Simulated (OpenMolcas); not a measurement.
# H2O (water), step by step

Aim: a single-point energy (UHF/pcseg-0), then a single-point energy (CASSCF(2,2)/pcseg-0), then the energy (CASPT2(2,2)/pcseg-0), then the energy (SC-NEVPT2(2,2)/pcseg-0), then a single-point energy (MRCI(2,2)/pcseg-0) of H2O (water). 

Program for the calculation: OpenMolcas 26.06.

**1. The structure to begin with**

The species is H2O (3 atoms), meant as a singlet with charge 0. As SMILES, `O`. The O1–H3 distance was set to 1.679 Å, away from the relaxed value. At this shape a bond of the SMILES string is far longer than usual.

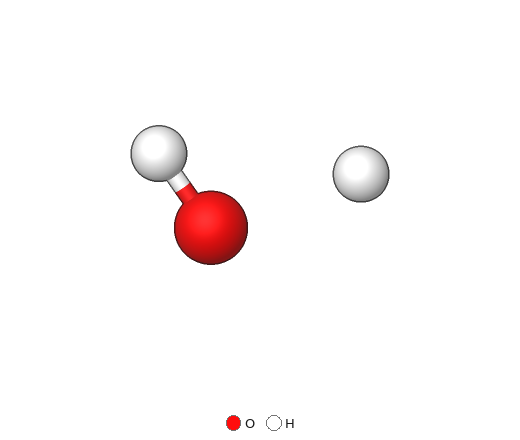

Viewed from a chosen angle; oxygen red, hydrogen white.

**2. The energy at UHF/pcseg-0 (run 1)**

The input, coord.xyz:

```xyz
3

O     -0.406881     0.911841    -0.115024
H      0.362319     1.260041     0.340876
H     -0.163800    -0.748600    -0.174700
```

The input, step1.inp:

```
* H2O Hartree-Fock
>>> EXPORT MOLCAS_PRINT=2

&GATEWAY
  BasLib=$CurrDir
  Coord=coord.xyz
  Basis=pcseg-0
  Group=NoSym

&SEWARD

&SCF
  UHF
  Scramble=0.25
  PrOrbitals=1 1
```

The basis set pcseg-0 is read from a file made from the Basis Set Exchange's data (not shown).

The run is started by

```sh
$ export MOLCAS_MEM=1860
$ pymolcas step1.inp > step1.log
```

Log:

```text
--- Start Module: gateway ---
[...]
--- Stop Module: gateway /rc=_RC_ALL_IS_WELL_ ---
--- Start Module: seward ---
[...]
      Basis functions           13
--- Stop Module: seward /rc=_RC_ALL_IS_WELL_ ---
--- Start Module: scf ---
[...]
       Convergence after  29 Iterations
[...]
::    Total SCF energy                                -75.6685025111
[...]
      Total spin, S                                     0.4824114411
[...]
      Total electronic charge=   10.000000
      Total            charge=   -0.000000
[...]
      Dipole Moment (debye):
      Origin of the operator (angstrom)=   -0.3502    0.8384   -0.0929
                   X=  1.7317E+00               Y=  2.4969E-01               Z=  9.6487E-01           Total=  1.9980E+00
      Quadrupole Moment (debye*angstrom):
[...]
--- Stop Module: scf /rc=_RC_ALL_IS_WELL_ ---
[...]
```

It took 2.1 s on 1 thread of Arm Neoverse V1, shared host; peak memory 0.37 GiB.

**3. A single-point energy at CASSCF(2,2)/pcseg-0 (run 2)**

coord.xyz is that of step 2.

The input, step2.inp:

```
&gateway
 baslib=$CurrDir
 coord=coord.xyz
 basis=pcseg-0
 group=NoSym

&seward

&rasscf
 fileorb=$CurrDir/step1.UnaOrb
 spin=1
 nactel=2 0 0
 inactive=4
 ras2=2
 orblisting=Nothing
```

The basis set pcseg-0 is read from a file made from the Basis Set Exchange's data (not shown).

The run is started by

```sh
$ export MOLCAS_MEM=1860
$ pymolcas step2.inp > step2.log
```

Log:

```text
--- Start Module: gateway ---
[...]
--- Stop Module: gateway /rc=_RC_ALL_IS_WELL_ ---
--- Start Module: seward ---
[...]
      Basis functions           13
--- Stop Module: seward /rc=_RC_ALL_IS_WELL_ ---
--- Start Module: rasscf ---
[...]
      Number of active orbitals                  2
[...]
      Spin quantum number                      0.0
[...]
      Active orbitals                            2
[...]
      Number of CSFs                             3
[...]
      Number of root(s) required                 1
[...]
      Convergence after 10 iterations
[...]
      printout of CI-coefficients larger than  0.05 for root  1
      energy=     -75.702094
      conf/sym  11     Coeff  Weight
             1  20  -0.93731 0.87855
             3  02   0.34850 0.12145
      Natural orbitals and occupation numbers for root  1
      sym 1:   1.757090   0.242910
      ************************************************************************************************************************
      *                                                    Final results                                                     *
[...]
::    RASSCF root number  1 Total energy:    -75.70209445
[...]
      Total electronic charge=   10.000000
      Total            charge=   -0.000000
[...]
      Dipole Moment (debye):
      Origin of the operator (angstrom)=   -0.3502    0.8384   -0.0929
                   X=  1.7909E+00               Y= -1.0077E-01               Z=  9.5656E-01           Total=  2.0329E+00
      Quadrupole Moment (debye*angstrom):
[...]
--- Stop Module: rasscf /rc=_RC_ALL_IS_WELL_ ---
[...]
```

Run time: 1.7 s. Hardware: 1 thread of Arm Neoverse V1, shared host; peak memory 0.37 GiB.

**4. A single-point energy at CASPT2(2,2)/pcseg-0 (run 3)**

coord.xyz is that of step 3.

The input, step3.inp:

```
&GATEWAY
  BasLib=$CurrDir
  Coord=coord.xyz
  Basis=pcseg-0
  Group=NoSym

&SEWARD

&RASSCF
  FileOrb=$CurrDir/step2.RasOrb
  Spin=1
  Nactel=2 0 0
  Inactive=4
  Ras2=2
  OrbListing=Nothing

&CASPT2
  Imaginary=0.1
  Frozen=1
```

The basis set pcseg-0 is read from a file made from the Basis Set Exchange's data (not shown).

The run is started by

```sh
$ export MOLCAS_MEM=1860
$ pymolcas step3.inp > step3.log
```

Log:

```text
--- Start Module: gateway ---
[...]
--- Stop Module: gateway /rc=_RC_ALL_IS_WELL_ ---
[...]
      Basis functions           13
[...]
--- Start Module: rasscf ---
[...]
      Number of active orbitals                  2
[...]
      Spin quantum number                      0.0
[...]
      Active orbitals                            2
[...]
      Number of CSFs                             3
[...]
      Number of root(s) required                 1
[...]
      Convergence after  4 iterations
[...]
      printout of CI-coefficients larger than  0.05 for root  1
      energy=     -75.702094
      conf/sym  11     Coeff  Weight
             1  20  -0.93731 0.87855
             3  02   0.34850 0.12145
      Natural orbitals and occupation numbers for root  1
      sym 1:   1.757091   0.242909
      ************************************************************************************************************************
      *                                                    Final results                                                     *
[...]
::    RASSCF root number  1 Total energy:    -75.70209445
[...]
      Total electronic charge=   10.000000
      Total            charge=   -0.000000
[...]
      Dipole Moment (debye):
      Origin of the operator (angstrom)=   -0.3502    0.8384   -0.0929
                   X=  1.7909E+00               Y= -1.0077E-01               Z=  9.5656E-01           Total=  2.0329E+00
      Quadrupole Moment (debye*angstrom):
[...]
--- Stop Module: rasscf /rc=_RC_ALL_IS_WELL_ ---
--- Start Module: caspt2 ---
[...]
      E2 (Variational):          -0.0998872787
      Total energy:             -75.8019817249
[...]
      Reference weight:           0.97382
[...]
::    CASPT2 Root  1     Total energy:    -75.80198172
[...]
--- Stop Module: caspt2 /rc=_RC_ALL_IS_WELL_ ---
[...]
```

Wall time 1.7 s (1 thread of Arm Neoverse V1, shared host); peak memory 0.37 GiB.

**5. The energy at SC-NEVPT2(2,2)/pcseg-0 (run 4)**

coord.xyz is that of step 4.

The input, step4.input:

```
* H2O NEVPT2
&GATEWAY
BasLib = $CurrDir
Coord = coord.xyz
Basis = pcseg-0
Group = NoSym
&SEWARD
&RASSCF
FileOrb = $CurrDir/step2.RasOrb
Spin = 1
Nactel = 2 0 0
Inactive = 4
Ras2 = 2
OrbListing = Nothing
&CASPT2
SC-NEVPT2
Frozen = 1
```

The basis set pcseg-0 is read from a file made from the Basis Set Exchange's data (not shown).

The run is started by

```sh
$ export MOLCAS_MEM=1860
$ pymolcas step4.input > step4.log
```

Log:

```text
--- Start Module: gateway ---
[...]
--- Stop Module: gateway /rc=_RC_ALL_IS_WELL_ ---
[...]
      Basis functions           13
[...]
--- Start Module: rasscf ---
[...]
      Number of active orbitals                  2
[...]
      Spin quantum number                      0.0
[...]
      Active orbitals                            2
[...]
      Number of CSFs                             3
[...]
      Number of root(s) required                 1
[...]
      Convergence after  4 iterations
[...]
      printout of CI-coefficients larger than  0.05 for root  1
      energy=     -75.702094
      conf/sym  11     Coeff  Weight
             1  20  -0.93731 0.87855
             3  02   0.34850 0.12145
      Natural orbitals and occupation numbers for root  1
      sym 1:   1.757091   0.242909
      ************************************************************************************************************************
      *                                                    Final results                                                     *
[...]
::    RASSCF root number  1 Total energy:    -75.70209445
[...]
      Total electronic charge=   10.000000
      Total            charge=   -0.000000
[...]
      Dipole Moment (debye):
      Origin of the operator (angstrom)=   -0.3502    0.8384   -0.0929
                   X=  1.7909E+00               Y= -1.0077E-01               Z=  9.5656E-01           Total=  2.0329E+00
      Quadrupole Moment (debye*angstrom):
[...]
--- Stop Module: rasscf /rc=_RC_ALL_IS_WELL_ ---
--- Start Module: caspt2 ---
[...]
      E2 (Variational):          -0.0998701992
[...]
      E2 (Variational):          -0.0998137130
      Total energy:             -75.8019081593
[...]
      Reference weight:           0.97380
[...]
::    SC-NEVPT2 Root  1     Total energy:    -75.80190816
[...]
--- Stop Module: caspt2 /rc=_RC_ALL_IS_WELL_ ---
[...]
```

Wall time 1.7 s (1 thread of Arm Neoverse V1, shared host); peak memory 0.37 GiB.

**6. A single-point energy at MRCI(2,2)/pcseg-0 (run 5)**

coord.xyz is that of step 5.

The input, step5.input:

```
&GATEWAY
 BasLib=$CurrDir
 Coord=coord.xyz
 Basis=pcseg-0
 Group=NoSym

&SEWARD

&RASSCF
 FileOrb=$CurrDir/step2.RasOrb
 Spin=1
 Nactel=2 0 0
 Inactive=4
 Ras2=2
 OrbListing=Nothing

&MOTRA
 LumOrb
 Frozen=1

&GUGA
 Electrons=8
 Spin=1
 Inactive=3
 Active=2
 CIAll=1

&MRCI
 SDCI
```

The basis set pcseg-0 is read from a file made from the Basis Set Exchange's data (not shown).

The run is started by

```sh
$ export MOLCAS_MEM=1860
$ pymolcas step5.input > step5.log
```

Log:

```text
--- Start Module: gateway ---
[...]
--- Stop Module: gateway /rc=_RC_ALL_IS_WELL_ ---
[...]
      Basis functions           13
[...]
      Number of active orbitals                  2
[...]
      Spin quantum number                      0.0
[...]
      Active orbitals                            2
[...]
      Number of CSFs                             3
[...]
      Number of root(s) required                 1
[...]
      Convergence after  4 iterations
[...]
      printout of CI-coefficients larger than  0.05 for root  1
      energy=     -75.702094
      conf/sym  11     Coeff  Weight
             1  20  -0.93731 0.87855
             3  02   0.34850 0.12145
      Natural orbitals and occupation numbers for root  1
      sym 1:   1.757091   0.242909
      ************************************************************************************************************************
      *                                                    Final results                                                     *
[...]
::    RASSCF root number  1 Total energy:    -75.70209445
[...]
      Dipole Moment (debye):
      Origin of the operator (angstrom)=   -0.3502    0.8384   -0.0929
                   X=  1.7909E+00               Y= -1.0077E-01               Z=  9.5656E-01           Total=  2.0329E+00
      Quadrupole Moment (debye*angstrom):
[...]
--- Start Module: guga ---
[...]
--- Stop Module: guga /rc=_RC_ALL_IS_WELL_ ---
[...]
       (But an ACPF correction will be computed)
       USE THE DEFAULT ACPF G-VALUE GFAC=  0.25000000000000000
[...]
                      CI ENERGY:   -75.80663191
[...]
                ACPF CORRECTION:    -0.00247209
[...]
      Total electronic charge=   10.000000
      Total            charge=   -0.000000
[...]
     ACPF CORRECTION:     -0.00247209
[...]
  CI State   1     Total energy:    -75.80663191     QDav:     -0.00332231     QACPF:     -0.00247209
[...]
```

It took 1.8 s on 1 thread of Arm Neoverse V1, shared host; peak memory 0.37 GiB.

**7. What came out**

| quantity | value |
| --- | --- |
| run 1, UHF/pcseg-0: total energy | -75.66850 Eh |
| run 1, UHF/pcseg-0: dipole moment | 2.00 D |
| run 1, UHF/pcseg-0: HOMO energy | -12.80 eV |
| run 1, UHF/pcseg-0: LUMO energy | 2.91 eV |
| run 1, UHF/pcseg-0: HOMO–LUMO gap | 15.71 eV |
| run 1, UHF/pcseg-0: ⟨S²⟩ | 0.715 |
| run 2, CASSCF(2,2)/pcseg-0: total energy | -75.70209 Eh |
| run 2, CASSCF(2,2)/pcseg-0: dipole moment (CASSCF density) | 2.03 D |
| run 3, CASPT2(2,2)/pcseg-0: total energy | -75.80198 Eh |
| run 3, CASPT2(2,2)/pcseg-0: dipole moment (CASSCF density) | 2.03 D |
| run 4, SC-NEVPT2(2,2)/pcseg-0: total energy | -75.80191 Eh |
| run 4, SC-NEVPT2(2,2)/pcseg-0: dipole moment (CASSCF density) | 2.03 D |
| run 5, MRCI(2,2)/pcseg-0: total energy | -75.80663 Eh |
| run 5, MRCI(2,2)/pcseg-0: dipole moment (CASSCF density) | 2.03 D |

In words: ⟨S²⟩ (run 1, UHF/pcseg-0) is 0.72 where a pure singlet has 0.00: the reference is spin-contaminated. Mulliken charges (run 2, CASSCF(2,2)/pcseg-0) run from -0.46 on O1 to +0.38 on H2. Mulliken charges (run 3, CASPT2(2,2)/pcseg-0) of the CASSCF density run from -0.46 on O1 to +0.38 on H2; they depend strongly on the basis. Mulliken charges (run 4, SC-NEVPT2(2,2)/pcseg-0) of the CASSCF density run from -0.46 on O1 to +0.38 on H2; they depend strongly on the basis. Mulliken charges (run 5, MRCI(2,2)/pcseg-0) of the CASSCF density run from -0.46 on O1 to +0.38 on H2.
